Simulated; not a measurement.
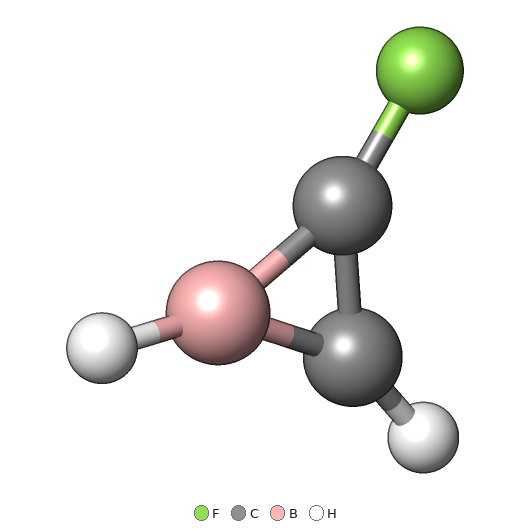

Ball-and-stick drawing of a structure. Every bond is drawn as one stick, whatever its order.

Identify the structure.

It has 6 atoms: 2 carbon, 2 hydrogen, 1 boron and 1 fluorine (C₂H₂BF). Its SMILES string is `FC1=CB1`. Independent rings (smallest set): 1 of 3 members. Among its groups: alkene, C–F bond, B–H bond. This geometry has Cs symmetry. All atoms lie on one plane.

The parts below concern this one geometry. Atoms keep their numbers from picture to picture. The computed structure is the end point of a PBE0-D4/def2-TZVP optimisation.

### Charges

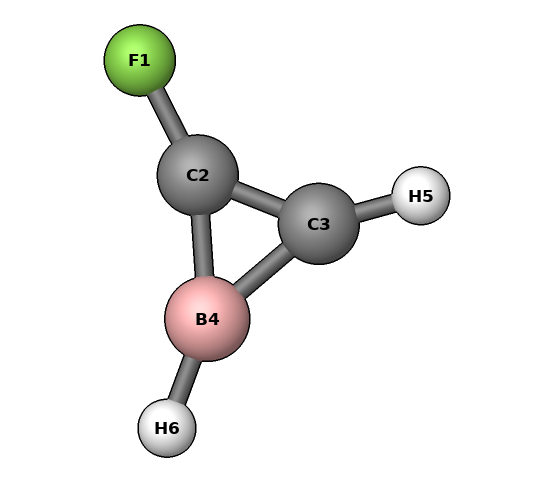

The questions are on Mulliken charges. Method: RKS ωB97M-V/def2-TZVPP.

Give the Mulliken charges atom by atom.

| atom | value (e) |
| --- | --- |
| F1 | −0.17 |
| C2 | 0.31 |
| C3 | −0.10 |
| B4 | −0.30 |
| H5 | 0.16 |
| H6 | 0.10 |

### Vibrations

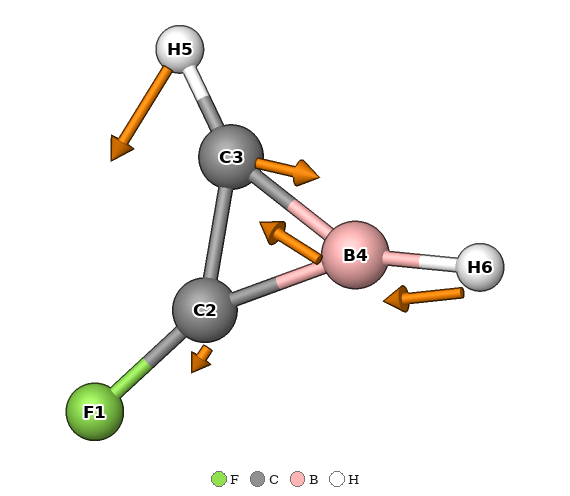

The arrows show one normal mode. Harmonic vibrations computed with RKS PBE0-D4/def2-TZVP at a stationary point of the same level.

At what wavenumber does it lie?

Answer. 1185 cm⁻¹; it is mode 8 of 12 counted from the lowest.

### Levels of theory compared

Program: an electronic-structure code.

At this fixed geometry, give vertical IP (eV), dipole (D), HOMO energy (eV) at these levels: B3LYP-D4/def2-TZVPP; PBE-D4/def2-TZVPP; r2SCAN-D4/def2-TZVPP; ωB97M-V/def2-TZVPP.

```csv
level,vertical IP (eV),dipole (D),HOMO energy (eV)
B3LYP-D4/def2-TZVPP,11.26,1.10,−8.40
PBE-D4/def2-TZVPP,10.95,1.01,−7.15
r2SCAN-D4/def2-TZVPP,11.02,1.05,−7.44
ωB97M-V/def2-TZVPP,11.31,1.10,−10.93
```

### Thermal motion

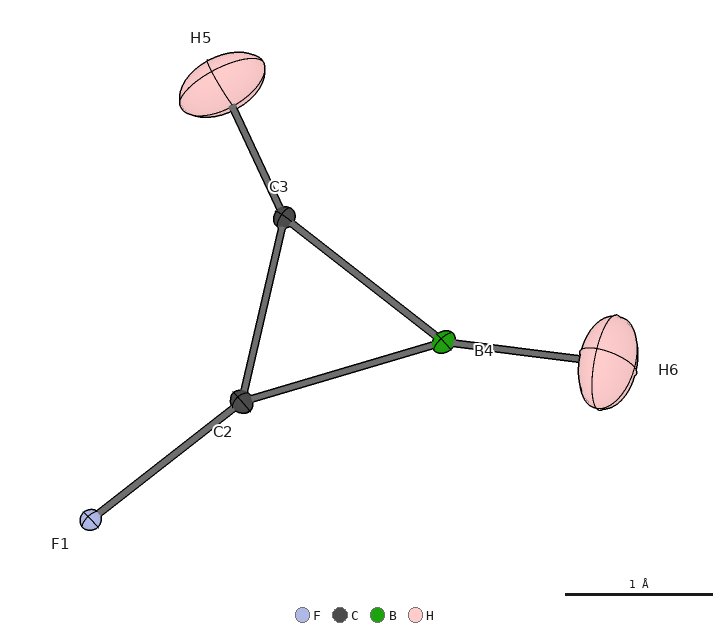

Displacement ellipsoids at the 50 % level, enlarged 1.5 times, from the internal vibrations of the free molecule (harmonic, no overall translation or rotation; no half-axis is drawn under 0.075 Å). Vibrations computed with RKS PBE0-D4/def2-TZVP. Temperature: 100 K.

Which atom has the largest mean-square displacement?

Answer. H6, with U_eq = 0.0154 Å².

Does H5 move more along its bond or across it?

Answer. Across it: the root-mean-square amplitude is 0.075 Å along the bond and up to 0.138 Å across, since bending and torsion are softer than stretching.

List U_eq and the three principal root-mean-square amplitudes for each kind of atom.

```tsv
atom	U_eq (Å²)	rms amplitudes (Å)
F1	0.00046	0.016, 0.021, 0.026
C2	0.0015	0.026, 0.037, 0.048
C3	0.00074	0.019, 0.027, 0.034
B4	0.00093	0.024, 0.029, 0.038
H5	0.0139	0.075, 0.130, 0.138
H6	0.0154	0.082, 0.139, 0.142
```

Mulliken values depend strongly on the basis set and can even reverse the polarity of a bond.

Timing: 10 timed runs behind this (inputs of 6 atoms) took 0.7 to 20 s of wall time each (median 2.3 s), on 2 threads of AMD EPYC 9R45. For example: PBE-D4/def2-TZVPP single point, 0.7 s; r2SCAN-D4/def2-TZVPP single point, 1.1 s; wB97M-V/def2-TZVPP single point, 2.2 s; B3LYP-D4/def2-TZVPP, 2.4 s; PBE0-D4/def2-TZVP relaxation, 4.6 s; PBE0-D4/def2-TZVP vibrational analysis, 20 s. Launch command: `dft run in.yaml --threads 2 --pin off --events-out ev --progress --plain --max-ram 4352MiB`. This isn't a like-for-like benchmark. The hosts were shared, so the times are rough. The program was a development build.
